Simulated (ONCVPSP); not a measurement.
# An ONCV potential for N, from input to tests

Task: generate the file, and judge it by its errors in other configurations, its logarithmic derivatives, its ghosts and its cutoff.

Method: ONCVPSP 4.0.1, PBEsol, scalar-relativistic.

## 1. Settings

The settings as typed:

```
element                 : nitrogen (N, Z = 7)
type                    : optimised norm-conserving Vanderbilt (ONCV)
frozen core             : [He]
valence charge          : 5
reference configuration : 2s2 2p3
partial waves           : 2s: rc 1.10 bohr, ncon 4, nbas 8, qcut 5.5 1/bohr, 1 projector; 2p: rc 1.85 bohr, ncon 3, nbas 8, qcut 5.9 1/bohr, 3 projectors, debl 2.6 Ha; d scattering state at 0.04 Ha: rc 1.50 bohr, ncon 4, nbas 8, qcut 7.2 1/bohr, 2 projectors, debl 3.9 Ha
local potential         : polynomial inside 0.75 bohr (lpopt 5, dvloc0 0 Ha)
core correction         : not asked for
```

An earlier all-electron run gives the scale for the radii.

All-electron outer shells of the reference configuration (PBEsol, scalar-relativistic, ld1.x):

```tsv
shell	level (eV)	outermost node (bohr)	outermost maximum (bohr)
1s	-383.09	–	0.15
2s	-18.46	0.32	1.02
2p	-7.04	–	0.98
```

## 2. Generation

File N.dat:

```
# ATOM AND REFERENCE CONFIGURATION
# atsym  z   nc   nv     iexc    psfile
  N 7.00    1    2  -116133      upf
#
#   n    l    f
    1    0    2.00
    2    0    2.00
    2    1    3.00
#
# PSEUDOPOTENTIAL AND OPTIMIZATION
# lmax
    2
#
#   l,   rc,      ep,       ncon, nbas, qcut
    0    1.10    0.00    4    8    5.50
    1    1.85    0.00    3    8    5.90
    2    1.50    0.04    4    8    7.20
#
# LOCAL POTENTIAL
# lloc, lpopt,  rc(5),   dvloc0
    4    5    0.75    0.00
#
# VANDERBILT-KLEINMAN-BYLANDER PROJECTORs
# l, nproj, debl
    0    1    2.30
    1    3    2.60
    2    2    3.90
#
# MODEL CORE CHARGE
# icmod, fcfact, rcfact
    0    0.00    0.00
#
# LOG DERIVATIVE ANALYSIS
# epsh1, epsh2, depsh
   -2.00    5.00    0.02
#
# OUTPUT GRID
# rlmax, drl
    6.00    0.01
#
# TEST CONFIGURATIONS
# ncnf
    4
# nvcnf
#   n    l    f
    2
    2    0    2.00
    2    1    2.00
#
    2
    2    0    2.00
    2    1    1.00
#
    2
    2    0    2.00
    2    1    0.00
#
    2
    2    0    1.00
    2    1    0.00
#
```

The run is started by

```
oncvpsp.x < N.dat > N.out
```

What the program wrote to N.out (without the consistency checks and plot data):

```text
ONCVPSP  (Optimized Norm-Conservinng Vanderbilt PSeudopotential)
scalar-relativistic version 4.0.1

#   n    l    f        energy (Ha)
    1    0    2.00    -1.4078261E+01
    2    0    2.00    -6.7823740E-01
    2    1    3.00    -2.5857614E-01

Reference configufation results
  iterations    23
  all-electron total energy (Ha)   -5.42417131D+01

Begin loop to  construct optimized pseudo wave functions
and semi-local pseudopoentials for all angular momenta

Calculating optimized projector #   1

 for l=   0

    Fraction of norm inside rc  0.410096
    Optimizing pswf for qcut=   5.50 a_B^-1,  ecut=  15.15 Ha
    Residual kinetic energy error=  5.41D-03 Ha

    Energy error per electron        Cutoff
         Ha          eV             Ha
         0.01000     0.27211       12.52
         0.00100     0.02721       67.06
         0.00010     0.00272      137.72
         0.00001     0.00027      161.09

   Wellstate for l =  1  n =  4
     eigenvalue =   2.3414
     asymptotic potential =   2.8414
     half-point radius =  3.2798

   Wellstate for l =  1  n =  5
     eigenvalue =   4.9414
     asymptotic potential =   5.4414
     half-point radius =  3.1024

Calculating optimized projector #   1

 for l=   1

    Fraction of norm inside rc  0.738701
    Optimizing pswf for qcut=   5.91 a_B^-1,  ecut=  17.46 Ha
    Residual kinetic energy error=  5.77D-05 Ha

    Energy error per electron        Cutoff
         Ha          eV             Ha
         0.01000     0.27211       11.15
         0.00100     0.02721       14.13
         0.00010     0.00272       16.99
         0.00001     0.00027       62.69

Calculating optimized projector #   2

 for l=   1

    Fraction of norm inside rc  0.223323
    Optimizing pswf for qcut=   5.91 a_B^-1,  ecut=  17.46 Ha
    Residual kinetic energy error=  1.54D-03 Ha

    Energy error per electron        Cutoff
         Ha          eV             Ha
         0.01000     0.27211       14.45
         0.00100     0.02721       18.97
         0.00010     0.00272       78.08
         0.00001     0.00027      128.85

Calculating optimized projector #   3

 for l=   1

    Fraction of norm inside rc  0.168035
    Optimizing pswf for qcut=   5.91 a_B^-1,  ecut=  17.46 Ha
    Residual kinetic energy error=  1.44D-02 Ha

    Energy error per electron        Cutoff
         Ha          eV             Ha
         0.01000     0.27211       18.26
         0.00100     0.02721       32.47
         0.00010     0.00272       88.45
         0.00001     0.00027      106.28

   Wellstate for l =  2  n =  3
     eigenvalue =   0.0400
     asymptotic potential =   0.5400
     half-point radius = 47.0214

   Wellstate for l =  2  n =  5
     eigenvalue =   3.9400
     asymptotic potential =   4.4400
     half-point radius =  3.2404

Calculating optimized projector #   1

 for l=   2

    Fraction of norm inside rc  0.000014
    Optimizing pswf for qcut=   7.20 a_B^-1,  ecut=  25.94 Ha
    Residual kinetic energy error=  6.60D-10 Ha

    Energy error per electron        Cutoff
         Ha          eV             Ha
         0.01000     0.27211        0.01
         0.00100     0.02721        0.09
         0.00010     0.00272        0.36
         0.00001     0.00027        1.59

Calculating optimized projector #   2

 for l=   2

    Fraction of norm inside rc  0.149880
    Optimizing pswf for qcut=   7.20 a_B^-1,  ecut=  25.94 Ha
    Residual kinetic energy error=  2.46D-04 Ha

    Energy error per electron        Cutoff
         Ha          eV             Ha
         0.01000     0.27211       15.36
         0.00100     0.02721       22.22
         0.00010     0.00272       29.27
         0.00001     0.00027      100.70

Construct Vanderbilt / Kleinmman-Bylander projectors

B matrix Hermiticity error, ll=   1
   1   2   -6.9433E-05
   1   3    2.9396E-05
   2   3    1.3127E-04

  Orthonormal projector coefficients -1.9442E+02 -2.3975E+00 -1.3034E+00

B matrix Hermiticity error, ll=   2
   1   2   -8.0790E-07

  Orthonormal projector coefficients -4.1150E+00 -1.4208E+00

Pseudoatom total energy   -9.476973

Diagnostic tests using Vanderbilt-Kleinman-Bylander pseudopotentials
  1 or more projectors used as specified by nproj input data

   l    rcore       rmatch      e in        delta e   norm test  slope test

   0   1.1035545   1.1370608  -0.6782374  -0.0000098   0.9999985   1.0000330

   1   1.8570265   1.9134098  -0.2585761  -0.0000510   0.9999148   0.9997789
   1   1.8570265   1.9134098   2.3414239  -0.0002795   1.0000635   1.0000635
   1   1.8570265   1.9134098   4.9414239   0.0000068   1.0001971   1.0001971

   2   1.5062212   1.5519534   0.0400000   0.0000055   1.0000306   1.0000306
   2   1.5062212   1.5519534   3.9400000  -0.0000151   1.0002657   1.0002657

 Testing for bound ghosts
   n   l    E NL Schr. Eq   E Basis Diag.   E Cutoff

   1   0       -0.678247       -0.657839    153.43

       1                     -151.920469    114.48  WARNING - GHOST(-)
   2   1       -0.258627       -0.256936    114.48

 Testing for highly-localized positive-energy ghosts
       l    <radius>/rc     E Basis Diag.   E Cutoff

Test configuration 0

   n   l     f        eae           eps        diff
   1   0  2.0000  -14.07826094
   2   0  2.0000   -0.67823740   -0.67824717   -9.77D-06
   2   1  3.0000   -0.25857614   -0.25862716   -5.10D-05

    Total energies and differences
      AE_ref= -5.42417131D+01  AE_tst= -5.42417131D+01  dif=  0.00D+00
      PS_ref= -9.47697279D+00  PS_tst= -9.47697279D+00  dif= -1.78D-15
      PSP excitation error=  1.78D-15

Test configuration 1

   n   l     f        eae           eps        diff
   1   0  2.0000  -14.70031204
   2   0  2.0000   -1.18720198   -1.18503909    2.16D-03
   2   1  2.0000   -0.75697434   -0.74931084    7.66D-03

    Total energies and differences
      AE_ref= -5.42417131D+01  AE_tst= -5.37448299D+01  dif=  4.97D-01
      PS_ref= -9.47697279D+00  PS_tst= -8.98281564D+00  dif=  4.94D-01
      PSP excitation error=  2.73D-03

Test configuration 2

   n   l     f        eae           eps        diff
   1   0  2.0000  -15.51414266
   2   0  2.0000   -1.79931263   -1.78543347    1.39D-02
   2   1  1.0000   -1.37310305   -1.33983004    3.33D-02

    Total energies and differences
      AE_ref= -5.42417131D+01  AE_tst= -5.26887532D+01  dif=  1.55D+00
      PS_ref= -9.47697279D+00  PS_tst= -7.94526353D+00  dif=  1.53D+00
      PSP excitation error=  2.13D-02

Test configuration 3

   n   l     f        eae           eps        diff
   1   0  2.0000  -16.50284249
   2   0  2.0000   -2.49361961   -2.45171735    4.19D-02

    Total energies and differences
      AE_ref= -5.42417131D+01  AE_tst= -5.09657752D+01  dif=  3.28D+00
      PS_ref= -9.47697279D+00  PS_tst= -6.27955764D+00  dif=  3.20D+00
      PSP excitation error=  7.85D-02

Test configuration 4

psatom: WARNING lschvkbb convergence error n,l,iter=   2   1   4
ea(ii),et,emin,emax -2.820968E-01 -3.103065E-01 -3.103065E-01 -3.103065E-01
run_config: WARNING for fully non-local PS atom, stg. 1
 WARNING no output for configuration 5
```

Run time: 2.8 s. Hardware: 1 thread, shared host.

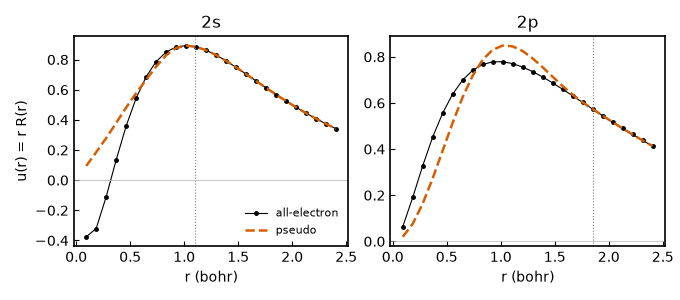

All-electron and pseudo partial waves (2s, 2p), with the matching radii dotted. The curves join 26 sampled radii.

## 3. Transferability, from the output's test configurations

1 test gave no usable energy difference (2s1 2p0).

Excitation and ionisation energies from 2s2 2p3, with the error of the potential.

```csv
valence configuration,charge,ΔE all-electron (eV),error AE − PS (meV)
2s2 2p2,+1,13.521,+74
2s2 2p1,+2,42.260,+580
2s2 2p0,+3,89.142,+2136
```

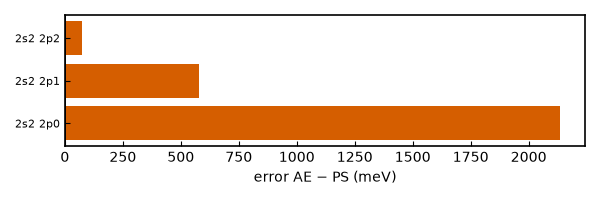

Error of the potential in each test configuration.

## 4. Does it scatter like the atom?

Taken from the files of the generation run. The phase is arctan(r·R′/R) of the radial function R, unwrapped, with energies in Ha. A pole is an energy at which the radial function vanishes at the test radius. The pseudo phase is shifted by a multiple of π to meet the all-electron one at the reference energy. Levels narrower than the energy grid can be missing from the poles. The last column is the largest difference on the grid between −0.5 and +0.5 Ha.

| channel | radius (bohr) | reference (Ha) | poles AE | poles PS | window around the reference with phases within 0.05 rad (Ha) | largest difference near zero (rad) |
| --- | --- | --- | --- | --- | --- | --- |
| s | 1.12 | -0.68 | 3.17 | 2.76 | below 3.4 | 0.004 |
| p | 1.88 | -0.26 | 0.21, 4.66 | 0.21, 4.66 | the whole range | 0.000 |
| d | 1.52 | 0.04 | 4.70 | 4.70 | the whole range | 0.000 |

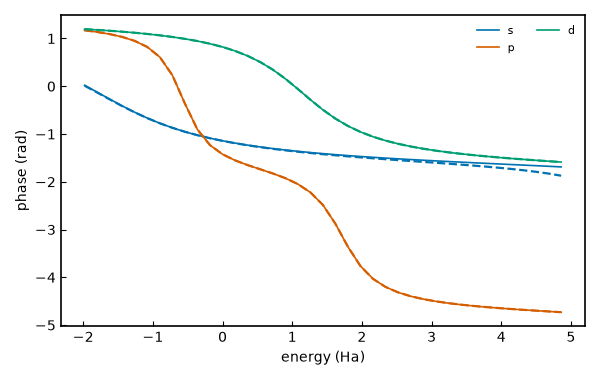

All-electron (solid) and pseudo (dashed) phases against energy.

## 5. Convergence and ghost test

From the same output: the cutoffs (Ha) at which the residual kinetic energy of the hardest occupied pseudo-wave falls to 1 and 0.1 mHa per electron are 67 Ha and 138 Ha.

The program's own ghost test: GHOST(-) flagged for p at -4134.0 eV; no localised positive-energy state flagged.

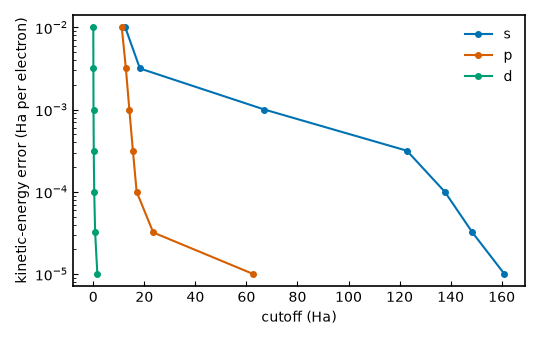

Convergence profile of the first projector's wave in each channel.

## 6. Results

| quantity | value |
| --- | --- |
| cutoffs for 1 and 0.1 mHa per electron, occupied waves | 67 Ha and 138 Ha |
| bound ghosts | p at -4133.97 eV |
| GHOST(+) flags | none at low energy |
| largest test error (AE − PS) | +2136 meV, for 2s2 2p0 (1 test unsolved) |
| largest phase difference near zero energy, channels read | 0.004 rad |

What this shows: It has a bound ghost (p), a state that the atom doesn't have, and that rules the file out. The worst unpolarised test, 2s2 2p0, is off by 2136 meV on 89.1 eV; by total energies transferability rates as poor. That test lies far up in energy; among those under 40 eV, nearer to bonding, the largest error is 74 meV. Of the tests 1 gave no usable energy difference, which is a warning in itself. It counts as very hard, with 67 Ha needed at the looser tolerance. At the looser tolerance the 2s wave is the slowest; 2p needs 14 Ha. Near zero energy the phases of the channels with partial waves agree within 0.004 rad.
